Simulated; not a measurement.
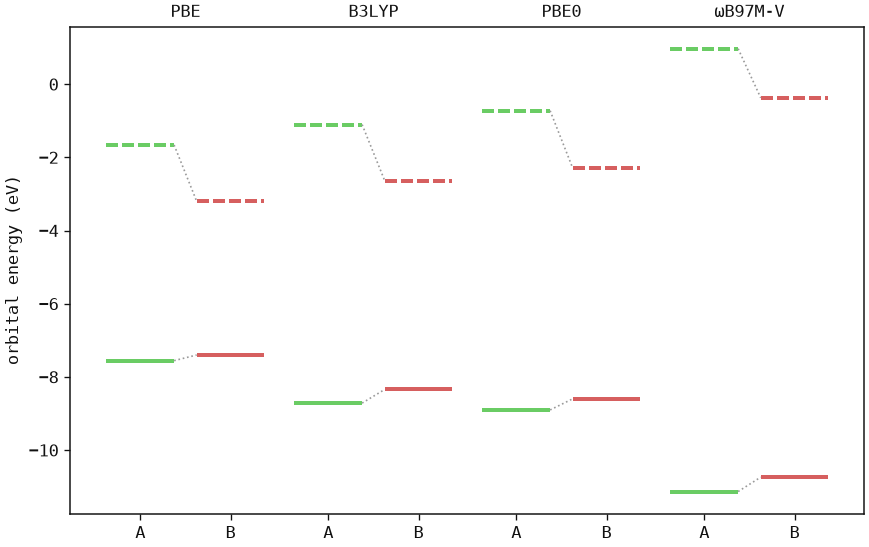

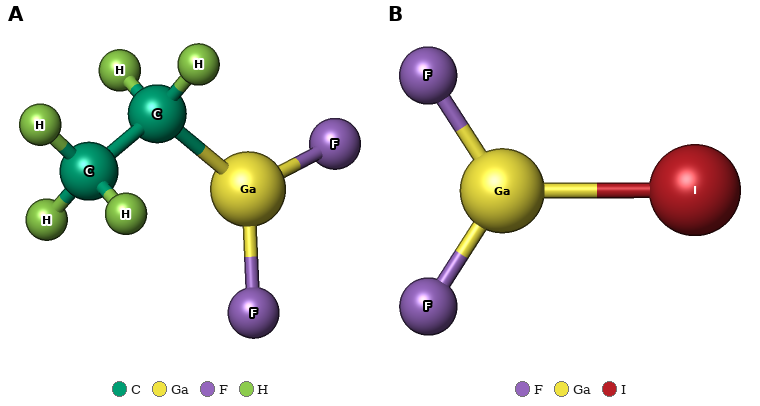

One change: A, C₂H₅F₂Ga (SMILES C[CH2][Ga]([F])[F]), becomes B, GaIF₂ (SMILES [F][Ga]([F])[I]). C₂H₅ on Ga is replaced by I. HOMO (solid) and LUMO (dashed) computed in def2-TZVPP at PBE0-D4/def2-TZVP geometries, both minima by their frequencies, gas phase. Empty levels above zero depend strongly on the basis.

**What does the change do to HOMO and LUMO?**

PBE: the HOMO rises by 0.15 eV, the LUMO falls by 1.54 eV, and the separation goes from 5.89 to 4.20 eV. B3LYP: the HOMO rises by 0.37 eV, the LUMO falls by 1.53 eV, and the separation goes from 7.61 to 5.71 eV. PBE0: the HOMO rises by 0.30 eV, the LUMO falls by 1.57 eV, and the separation goes from 8.18 to 6.31 eV. ωB97M-V: the HOMO rises by 0.39 eV, the LUMO falls by 1.34 eV, and the separation goes from 12.10 to 10.37 eV.

**Do the functionals agree on the effect?**

They agree on the direction for both levels; the HOMO shift lies between 0.15 and 0.39 eV and the LUMO shift between −1.57 and −1.34 eV, while the separations themselves differ by up to 6.2 eV between functionals.

Note: core potentials past krypton; spin-orbit coupling is left out, and with I it can shift these values; one conformer of each flexible molecule.
